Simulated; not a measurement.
## C₂H₃F₂NO: single-point calculation

C₂H₃F₂NO, computed with RKS PBE0-D4/def2-SVPD.

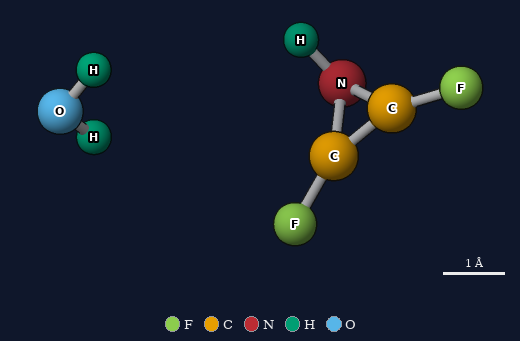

The input geometry (ball-and-stick view, seen on its broad side). Bond lengths as drawn: C–C 1.27 Å, C–F 1.29 Å, C–N 1.49 Å, H–N 1.03 Å and H–O 0.96 Å.

### Input
```yaml
crystal:
  periodic: [false, false, false]
  atoms:
    - { symbol: F, position_ang: [1.821651, -0.557829, -0.072125] }
    - { symbol: C, position_ang: [0.636192, -0.073468, 0.098267] }
    - { symbol: C, position_ang: [-0.636189, -0.073478, 0.098286] }
    - { symbol: F, position_ang: [-1.821648, -0.557831, -0.072131] }
    - { symbol: "N", position_ang: [-6.0e-06, 1.262606, -0.052297] }
    - { symbol: H, position_ang: [-2.1e-05, 1.7501, 0.85168] }
    - { symbol: H, position_ang: [-3.4, 1.36, 2.55] }
    - { symbol: O, position_ang: [-3.4, 1.36, 3.510808] }
    - { symbol: H, position_ang: [-2.472494, 1.36, 3.761594] }
basis:
  gaussian: { orbitals: def2-SVPD }
hamiltonian:
  xc: pbe0
  dispersion: d4
output:
  forces: true
```

Run on 1 thread of Arm Neoverse V2, 24 GiB of memory available, shared host.

Run as:
```bash
dft run input.yaml --threads 1 --pin off --max-ram 2560MiB --backend cpu --events-out ev --progress --plain --runs-dir out
```

### Log
```
Engine: dft, aarch64-unknown-linux-gnu
Functional definition: PBE0
  parameter a = 0.25
  parameter kappa = 0.804
  parameter beta = 0.06672455060314922
  exchange = (1 - a)*pbe_x(kappa = kappa, mu = beta*pi^2/3) + a*exact_x
  correlation = pbe_c(beta = beta)
1260 factors; their error is unknown
mean field evaluation 1: about -11062.8827 eV, gradient 6.1e1 eV
mean field evaluation 2: about -11053.7898 eV, gradient 9.1e1 eV
mean field evaluation 4: about -11069.6913 eV, gradient 2.9e0 eV
mean field evaluation 8: about -11069.7040 eV, gradient 1.2e-1 eV
mean field evaluation 16: about -11069.7310 eV, gradient 2.1e-4 eV
mean field -11069.73103495 eV, -406.8051122013 hartree, gradient 4.3e-5 eV, S^2 0.000000; 0 other end points of the search recorded, 0 dependent functions left out
the calculation of the forces begins
reference -11069.73107943 eV, -406.8051138359 hartree; 24, 24 occupied and 129, 129 virtual orbitals, 1260 factors
Total energy: -11069.81746954 eV, -406.8082886139 hartree
Atom 0 at     1.821651    -0.557829    -0.072125 Å, force    -0.053771     0.026608     0.006808 eV/Å
Atom 1 at     0.636192    -0.073468     0.098267 Å, force     0.056095    -0.035618    -0.003966 eV/Å
Atom 2 at    -0.636189    -0.073478     0.098286 Å, force     0.023453    -0.022844     0.004405 eV/Å
Atom 3 at    -1.821648    -0.557831    -0.072131 Å, force    -0.028514     0.006485     0.002354 eV/Å
Atom 4 at    -0.000006     1.262606    -0.052297 Å, force    -0.020776     0.016328     0.002954 eV/Å
Atom 5 at    -0.000021     1.750100     0.851680 Å, force     0.020651     0.017331     0.000590 eV/Å
Atom 6 at    -3.400000     1.360000     2.550000 Å, force    -0.026809    -0.006083    -0.019834 eV/Å
Atom 7 at    -3.400000     1.360000     3.510808 Å, force     0.038061     0.000874    -0.013419 eV/Å
Atom 8 at    -2.472494     1.360000     3.761594 Å, force    -0.008390    -0.003080     0.020108 eV/Å
Dipole moment:     0.322948    -0.090690     0.029607 e Å
```

### Key numbers

| quantity | value |
| --- | --- |
| outcome | converged |
| total energy | −11069.8175 eV |
| mean-field energy | −11069.7311 eV |
| largest force (length of the vector) | 0.067 eV/Å |
| wall time | 5.9 s |
| peak memory | 0.31 GiB |
